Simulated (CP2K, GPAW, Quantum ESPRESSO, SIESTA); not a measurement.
# Wurtzite SiC, size series (200 atoms) in CP2K

How do the settings of CP2K change the result for wurtzite SiC, size series (200 atoms)? A plane-wave run serves as the yardstick.

Program: CP2K 2026.2. Level of theory: the method is named at each step. Results are calculated unless marked as measured.

### 1. Starting point

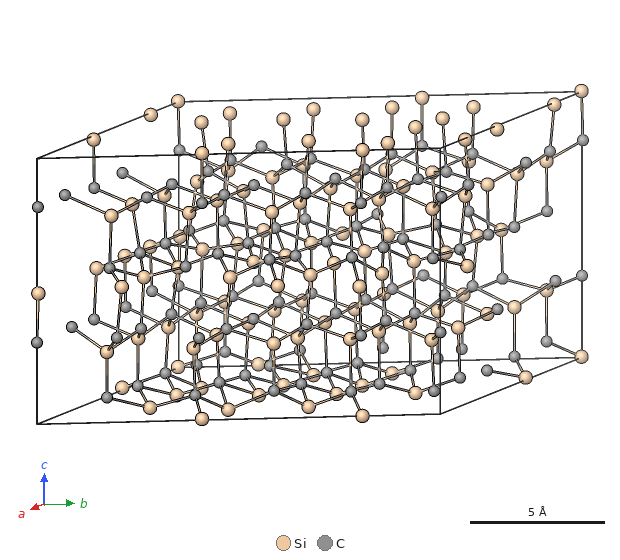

The cell as given, slightly off an axis (silicon light orange, carbon grey). Bonds to atoms that aren't drawn are left out. Some periodic images of atoms are drawn too.

The cell holds 200 atoms: 100 Si and 100 C. Its edges and angles: a = 15.380 Å, b = 15.380 Å, c = 10.096 Å, α = 90.0°, β = 90.0°, γ = 120.0°. It derives from SiC (wurtzite), repeated 5×5×2. Wurtzite SiC (a = 3.076 Å, c = 5.048 Å), 5 x 5 x 2 conventional cells; every coordinate displaced by a Gaussian of 0.08 Å. Then every atom was moved at random, 0.03 Å r.m.s. a Cartesian component.

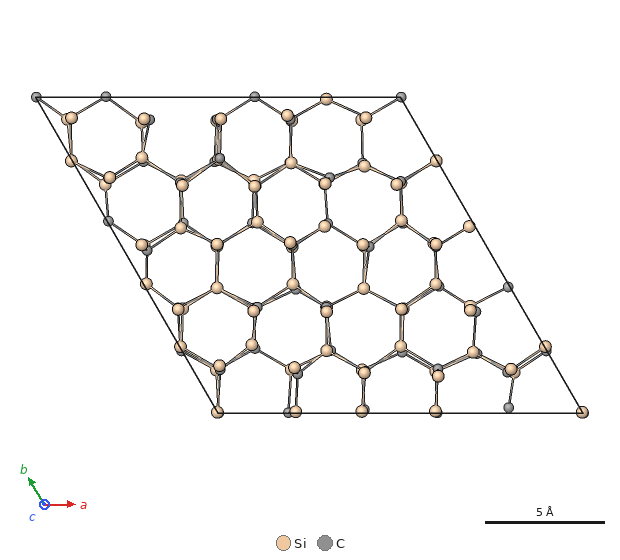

A slice 6 Å thick through the middle of the cell.

The yardstick, on the same geometry:

| Property | Result |
| --- | --- |
| method | Kohn-Sham DFT, PBE, SSSP efficiency 1.3.0 pseudopotentials, plane waves (Quantum ESPRESSO 7.5); sssp-pbe-1.3.0-efficiency, cutoffs 45/360 Ry, Γ point |
| r.m.s. force component | 2.614 eV/Å |
| longest force | 11 eV/Å |
| pressure | 10.52 GPa |
| gap (highest filled to lowest empty level) | 1.468 eV |
| time | 7.2 min on 4 MPI ranks of Arm Neoverse V2, shared host |
| CPU time | 29 min |

### 2. PBE, DZVP-MOLOPT-SR, 450/50 Ry, OT CG

Method: Kohn-Sham DFT, PBE, GTH-PBE pseudopotentials, Gaussian and plane waves, DZVP-MOLOPT-SR-GTH, orbital transformation.

Input file input.inp:

```
&GLOBAL
  PROJECT cell
  RUN_TYPE ENERGY_FORCE
  PRINT_LEVEL LOW
&END GLOBAL
&FORCE_EVAL
  METHOD QS
  STRESS_TENSOR ANALYTICAL
  &DFT
    BASIS_SET_FILE_NAME BASIS_MOLOPT
    POTENTIAL_FILE_NAME GTH_POTENTIALS
    &MGRID
      CUTOFF 450
      REL_CUTOFF 50
    &END MGRID
    &QS
      EPS_DEFAULT 1.0E-12
    &END QS
    &SCF
      SCF_GUESS ATOMIC
      EPS_SCF 1.0E-06
      MAX_SCF 30
      &OT
        MINIMIZER CG
        PRECONDITIONER FULL_ALL
        ENERGY_GAP 0.001
      &END OT
      &OUTER_SCF
        EPS_SCF 1.0E-06
        MAX_SCF 8
      &END OUTER_SCF
      &PRINT
        &RESTART OFF
        &END RESTART
      &END PRINT
    &END SCF
    &XC
      &XC_FUNCTIONAL PBE
      &END XC_FUNCTIONAL
    &END XC
    &PRINT
      &MULLIKEN ON
      &END MULLIKEN
      &HIRSHFELD ON
        SHAPE_FUNCTION DENSITY
      &END HIRSHFELD
      &MO_CUBES
        NHOMO 1
        NLUMO 4
        WRITE_CUBE F
      &END MO_CUBES
    &END PRINT
  &END DFT
  &SUBSYS
    &CELL
      A 15.38000 0.00000 0.00000
      B -7.69000 13.31947 0.00000
      C 0.00000 0.00000 10.09600
    &END CELL
    &TOPOLOGY
      COORD_FILE_NAME structure.xyz
      COORD_FILE_FORMAT XYZ
    &END TOPOLOGY
    &KIND Si
      BASIS_SET DZVP-MOLOPT-SR-GTH-q4
      POTENTIAL GTH-PBE-q4
    &END KIND
    &KIND C
      BASIS_SET DZVP-MOLOPT-SR-GTH-q4
      POTENTIAL GTH-PBE-q4
    &END KIND
  &END SUBSYS
  &PRINT
    &FORCES ON
    &END FORCES
    &STRESS_TENSOR ON
    &END STRESS_TENSOR
  &END PRINT
&END FORCE_EVAL
```

Input file structure.xyz:

```xyz
200

Si 0.11689 0.02184 0.03978
C -0.04960 1.84461 0.68966
Si -0.06929 1.82570 2.58266
C 0.02776 0.01159 3.10785
Si 15.34862 0.04555 4.96824
C 0.08651 1.83795 5.68415
Si 0.05791 2.00898 7.60390
C 15.35793 0.03077 8.24722
Si -1.38259 2.68401 0.07087
C -1.37828 4.34734 0.68915
Si -1.49378 4.41287 2.55833
C 13.83562 2.63099 3.20588
Si -1.58537 2.81254 5.13896
C -1.69395 4.44764 5.62832
Si -1.67934 4.38370 7.67155
C -1.51393 2.76605 8.33082
Si 12.19557 5.43541 0.03635
C -3.30955 6.95849 0.64534
Si -3.11468 7.07490 2.72592
C 12.22487 5.32632 3.10735
Si -3.02409 5.45739 4.94754
C -2.99103 6.86259 5.76815
Si -3.21696 7.10234 7.43328
C 12.12013 5.40970 8.22551
Si -4.60254 8.05388 10.01604
C -4.40006 9.71762 0.59011
Si -4.75450 9.65142 2.60224
C -4.62154 8.10064 3.27645
Si 10.58767 7.87594 4.99389
C -4.61900 9.90156 5.79934
Si -4.56548 9.94045 7.70507
C -4.51403 8.08678 8.20865
Si 9.07343 10.70859 10.08429
C -6.21936 12.44518 0.76417
Si -6.34702 12.39563 2.68301
C -6.17469 10.69673 3.06343
Si 9.19516 10.63866 4.91504
C -6.21783 12.46436 5.71353
Si -6.17891 12.45291 7.61986
C 9.06513 10.64439 8.06428
Si 3.07892 0.02451 10.03199
C 3.10837 1.86779 0.63262
Si 3.08331 1.84701 2.55611
C 2.96288 0.03077 3.31946
Si 3.27102 0.06793 5.05123
C 3.35538 1.66027 5.75856
Si 3.21888 1.92893 7.61067
C -4.59155 13.17802 8.25055
Si 1.53454 2.62167 10.00615
C 1.63297 4.26210 0.51591
Si 1.50978 4.39343 2.60093
C 1.55507 2.73236 3.07191
Si 1.42296 2.89219 5.04750
C 1.65312 4.47787 5.75947
Si 1.50255 4.31085 7.65832
C 1.67996 2.70332 8.25308
[... 140 atom lines left out ...]
Si 6.16946 10.42209 4.97167
C 6.24636 12.48794 5.67314
Si 6.22859 12.45983 7.54979
C 6.12378 10.62028 8.24086
```

On the command line:

```sh
> OMP_NUM_THREADS=1 mpirun -np 4 cp2k.psmp -i input.inp > output.txt
```

Numbers of over 12 decimals in the logs are rounded to 6 here.

The program printed:

```text
CP2K| version string:                                       CP2K version 2026.2
 CP2K| Input file name                                                 input.inp
 GLOBAL| Basis set file name                                        BASIS_MOLOPT
 GLOBAL| Potential file name                                      GTH_POTENTIALS
 GLOBAL| Run type                                                   ENERGY_FORCE
 GLOBAL| Total number of message passing processes                             4
 GLOBAL| Number of threads for this process                                    1
 TOTAL NUMBERS AND MAXIMUM NUMBERS
  Total number of            - Atomic kinds:                                   2
                             - Atoms:                                        200
                             - Shell sets:                                   200
                             - Shells:                                      1000
                             - Primitive Cartesian functions:                900
                             - Cartesian basis functions:                   2800
                             - Spherical basis functions:                   2600
  Maximum angular momentum of- Orbital basis functions:                        2
                             - Local part of the GTH pseudopotential:          2
                             - Non-local part of the GTH pseudopotential:      2
 SCF PARAMETERS         Density guess:                                    ATOMIC
                        max_scf:                                              30
                        eps_scf:                                        1.00E-06
                        Outer loop SCF in use
                        eps_scf                                         1.00E-06
                        max_scf                                                8
 Extrapolation method: initial_guess
 Number of electrons:                                                        800
[... lines left out ...]
  Step     Update method              Convergence         Total energy    Change
[... lines left out ...]
  Total energy:                                              -962.469915
[... lines left out ...]
  Precond_solver : DEFAULT
  Line search    : 2PNT                : 2 energies, one gradient
  stepsize       :    0.15000000                  energy_gap     :    0.00100000
  eps_taylor     :   0.10000E-15                  max_taylor     :             4
  ----------------------------------- OT ---------------------------------------
  Step     Update method              Convergence         Total energy    Change
[...]
- OT LS       0.75E-01                            -962.4725961500
     5 OT CG       0.75E-01            0.00000142      -962.4725961623 -5.55E-07
     - OT LS       0.87E-01                            -962.4725962519
     6 OT CG       0.87E-01            0.00000070      -962.4725962536 -9.13E-08
  *** SCF run converged in     6 steps ***
  Electronic density on regular grids:       -800.0000000000       -0.0000000000
  Core density on regular grids:              799.9999999989       -0.0000000011
  Total charge density on r-space grids:       -0.0000000011
  Total charge density g-space grids:          -0.0000000011
  Overlap energy of the core charge distribution:               3.148e-06
  Self energy of the core charge distribution:              -2359.300035
  Core Hamiltonian energy:                                    650.049409
  Hartree energy:                                            1052.228479
  Exchange-correlation energy:                               -305.450452
  Total energy:                                              -962.472596
  outer SCF iter =    2 RMS gradient =   0.70E-06 energy =       -962.4725962536
  outer SCF loop converged in   2 iterations or   70 steps
 !-----------------------------------------------------------------------------!
                     Mulliken Population Analysis
 #  Atom  Element  Kind  Atomic population                           Net charge
       1     Si       1          3.618550                              0.381450
       2     C        2          4.421058                             -0.421058
       3     Si       1          3.550531                              0.449469
[...]
199     Si       1          3.569434                              0.430566
     200     C        2          4.426800                             -0.426800
 # Total charge                            800.000000                 -0.000000
 !-----------------------------------------------------------------------------!
 !-----------------------------------------------------------------------------!
                           Hirshfeld Charges
  #Atom  Element  Kind  Ref Charge     Population                    Net charge
      1       Si     1       4.000          3.717                         0.283
      2       C      2       4.000          4.307                        -0.307
      3       Si     1       4.000          3.669                         0.331
[...]
199       Si     1       4.000          3.677                         0.323
    200       C      2       4.000          4.314                        -0.314
  Total Charge                                                           -0.000
 !-----------------------------------------------------------------------------!
  Eigenvalues of the occupied subspace spin            1
      -0.28912254     -0.27147415     -0.26836581     -0.26718049
      -0.25893652     -0.25225900     -0.25063488     -0.24818197
      -0.24392238     -0.23618389     -0.23288635     -0.22857631
[...]
0.30806453      0.30926375      0.31603500      0.32038872
 Fermi Energy [eV] :    8.718220
  Using OT eigensolver for additional unoccupied orbitals spin            1
  Lowest Eigenvalues of the unoccupied subspace spin            1
 OT| Eigensolver reached convergence in 205 iterations
       0.37565095      0.38500410      0.38662940      0.39005079
 HOMO - LUMO gap [eV] :    1.503762
 ENERGY| Total FORCE_EVAL ( QS ) energy [hartree]           -962.472596
 FORCES| Atomic forces [hartree/bohr]
 FORCES|   Atom     x               y               z               |f|
 FORCES|      1 -7.07423200E-02  1.59409451E-02  2.95840844E-03   7.25764545E-02
 FORCES|      2  8.80287071E-02 -5.45103596E-02 -3.61193030E-03   1.03602503E-01
 FORCES|      3  3.73388985E-02 -1.24634945E-02 -1.87366690E-02   4.35958117E-02
[...]
FORCES|    199 -2.84466521E-02 -1.04948967E-02  2.91816092E-03   3.04609674E-02
 FORCES|    200 -1.52873549E-02 -3.77639454E-05 -8.59739889E-02   8.73225711E-02
 FORCES| Sum     7.52323587E-06  5.56318636E-05 -6.14501828E-06
 FORCES| Total atomic force                                       5.64735741E-05
 STRESS| Analytical stress tensor [bar]
 STRESS|                        x                   y                   z
 STRESS|      x        6.91732534591E+04  -3.36505295925E+03  -1.57880103929E+04
 STRESS|      y       -3.36505295925E+03   1.15516690854E+05  -2.41399551254E+03
 STRESS|      z       -1.57880103929E+04  -2.41399551254E+03   9.13730447824E+04
 STRESS| 1/3 Trace                                             9.20209963650E+04
```

Banners, paths, timers and routine set-up lines are dropped from the logs unmarked, and long logs keep their key lines alone; longer cuts are marked.

Compared with the plane-wave run:

- r.m.s. force component: 2.61 eV/Å
- r.m.s. difference of force components: 41.96 meV/Å
- longest difference of force vectors: 175.5 meV/Å
- force difference over r.m.s. force: 1.605 %
- slope of forces against the reference's: 0.9981
- correlation of force components: 0.9999
- gap (highest filled to lowest empty level): 1.504 eV
- gap difference: 0.0362 eV
- pressure: 9.202 GPa
- pressure difference: -1.322 GPa

Length of the force difference by element (eV/Å):

```tsv
element	atoms	mean	most
C	100	0.062	0.16
Si	100	0.068	0.18
```

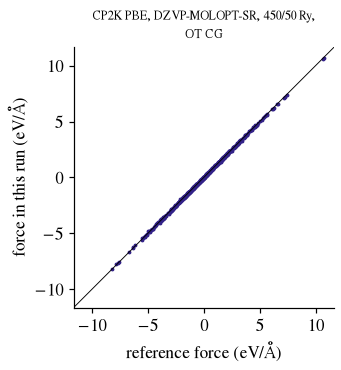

Force components against those of the reference; the line marks equality.

The surroundings of Si175, picked at random, nearest first, numbered as they follow in the input and with coordinates relative to it.

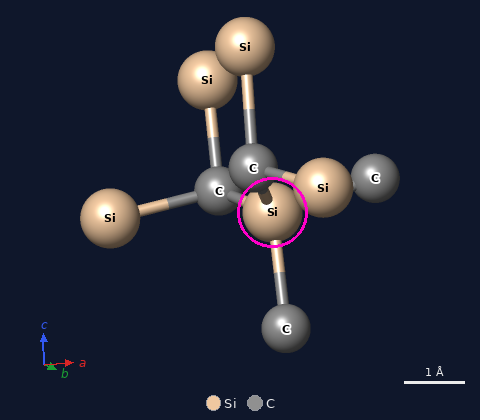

The atoms of the table, within 3.1 Å (arrows a, b, c point along x, y, z); some may hide others; the central atom is ringed.

```tsv
atom	x	y	z	distance (Å)	Hirshfeld charge (e)	Fx	Fy	Fz (eV/Å)
Si175	0.00	0.00	0.00	0.00	0.26	5.18	1.13	-3.83
C184	-1.26	0.94	0.56	1.67	-0.30	-6.34	3.11	2.16
C176	0.19	-1.62	0.54	1.72	-0.30	-1.54	-3.60	3.31
C24	1.49	1.07	0.64	1.94	-0.29	1.64	-1.52	-0.08
C174	0.23	-0.05	-2.00	2.02	-0.29	-1.91	4.26	1.16
Si135	-2.91	0.05	0.07	2.91	0.30	0.30	-0.15	-1.39
Si167	1.72	-2.48	0.00	3.02	0.32	-0.50	-1.74	-0.18
Si169	0.05	-1.55	2.63	3.05	0.32	2.75	-1.59	-0.92
Si177	-1.46	1.03	2.47	3.05	0.32	-0.33	0.40	1.27
```

Forces lie 1.6 % from the reference's; the SCF took 70 steps.

### 3. GFN1-xTB, OT DIIS

Method: GFN1-xTB tight binding (the program's own implementation), orbital transformation.

Input file input.inp:

```
&GLOBAL
  PROJECT cell
  RUN_TYPE ENERGY_FORCE
  PRINT_LEVEL LOW
&END GLOBAL
&FORCE_EVAL
  METHOD QS
  STRESS_TENSOR ANALYTICAL
  &DFT
    &QS
      METHOD XTB
      &XTB
        GFN_TYPE 1
        DO_EWALD T
        CHECK_ATOMIC_CHARGES F
      &END XTB
    &END QS
    &SCF
      SCF_GUESS ATOMIC
      EPS_SCF 1.0E-06
      MAX_SCF 30
      &OT
        MINIMIZER DIIS
        PRECONDITIONER FULL_SINGLE_INVERSE
      &END OT
      &OUTER_SCF
        EPS_SCF 1.0E-06
        MAX_SCF 8
      &END OUTER_SCF
      &PRINT
        &RESTART OFF
        &END RESTART
      &END PRINT
    &END SCF
    &PRINT
      &MULLIKEN ON
      &END MULLIKEN
      &MO_CUBES
        NHOMO 1
        NLUMO 4
        WRITE_CUBE F
      &END MO_CUBES
    &END PRINT
  &END DFT
  &SUBSYS
    &CELL
      A 15.38000 0.00000 0.00000
      B -7.69000 13.31947 0.00000
      C 0.00000 0.00000 10.09600
    &END CELL
    &TOPOLOGY
      COORD_FILE_NAME structure.xyz
      COORD_FILE_FORMAT XYZ
    &END TOPOLOGY
  &END SUBSYS
  &PRINT
    &FORCES ON
    &END FORCES
    &STRESS_TENSOR ON
    &END STRESS_TENSOR
  &END PRINT
&END FORCE_EVAL
```

structure.xyz is that of step 2.

On the command line:

```sh
> OMP_NUM_THREADS=2 cp2k.psmp -i input.inp > output.txt
```

The program printed:

```text
CP2K| version string:                                       CP2K version 2026.2
 CP2K| Input file name                                                 input.inp
 GLOBAL| Basis set file name                                           BASIS_SET
 GLOBAL| Potential file name                                           POTENTIAL
[... lines left out ...]
  Step     Update method    Convergence         Total energy    Change
[... lines left out ...]
  Total energy:                                              -398.872242
[... lines left out ...]
  Step     Update method    Convergence         Total energy    Change
[... lines left out ...]
  *** SCF run converged in     1 steps ***
[... lines left out ...]
  Total energy:                                              -398.872242
[... lines left out ...]
  outer SCF loop converged in   2 iterations or   31 steps
[... lines left out ...]
 Fermi Energy [eV] :   12.708562
 ENERGY| Total FORCE_EVAL ( QS ) energy [hartree]           -398.872242
[... lines left out ...]
 FORCES|      1 -5.61962460E-02  2.83762242E-02 -1.23692573E-02   6.41578264E-02
 FORCES|      2  1.01172696E-01 -6.86703932E-02  2.10045154E-02   1.24067429E-01
 FORCES|      3  2.79676009E-02 -1.47911424E-02 -1.16461974E-02   3.37134766E-02
[...]
FORCES|    199 -3.19809011E-02 -1.31476905E-02 -3.41827677E-03   3.47465741E-02
 FORCES|    200 -2.35130395E-02  1.08287180E-02 -9.66184012E-02   1.00026195E-01
 FORCES| Sum     2.79984369E-15  1.39784018E-14 -6.32827124E-15
 FORCES| Total atomic force                                       1.55974952E-14
 STRESS| Analytical stress tensor [bar]
 STRESS|                        x                   y                   z
 STRESS|      x        4.45929511426E+05  -8.48426206271E+03  -3.31447146463E+04
 STRESS|      y       -8.48426206271E+03   5.22351157780E+05   2.45131693993E+03
 STRESS|      z       -3.31447146463E+04   2.45131693993E+03   2.29530131421E+04
 STRESS| 1/3 Trace                                             3.30411227449E+05
```

Compared with the plane-wave run:

```yaml
r_m_s_force_component: 2.746 eV/Å
r_m_s_difference_of_force_components: 703.2 meV/Å
longest_difference_of_force_vectors: 3035 meV/Å
force_difference_over_r_m_s_force: 26.9 %
slope_of_forces_against_the_reference_s: 1.015
correlation_of_force_components: 0.9668
pressure: 33.04 GPa
pressure_difference: 22.52 GPa
```

Against the first run (1.6 %), the force difference from the reference is 27 % (31 SCF steps against 70); the model has changed, so this is no error of the program alone.

[end of part 1 of 2]

[Also dropped from logs without a mark: logging warnings of Python, and SIESTA's first energy breakdown and zero terms.]

[Logs are printed without paths, hosts, clocks, repeated set-up lines and the standing remarks that a program may print on its own settings, such as how far it seeks lower states.]

[Hosts, paths, dates, database ids (printed as entryN), source tags and the programs' standing remarks are cut or masked in the printed files.]
